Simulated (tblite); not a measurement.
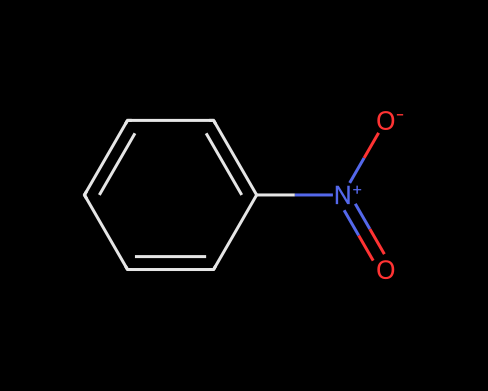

Source: calculation with tblite.

A structural formula.

Question: Give its SMILES.

Answer: O=[N+]([O-])c1ccccc1

Question: What is the molecular formula?

Answer: C6H5NO2.

Question: An optimisation with GFN2-xTB gave a structure of which point group?

Answer: C2v. Other conformers may differ.

The GFN2-xTB harmonic vibrations run behind this (14 atoms in its input) needed 0.38 s on one thread of Arm Neoverse V1, with a peak memory of 0.18 GiB. The host was shared with other jobs.
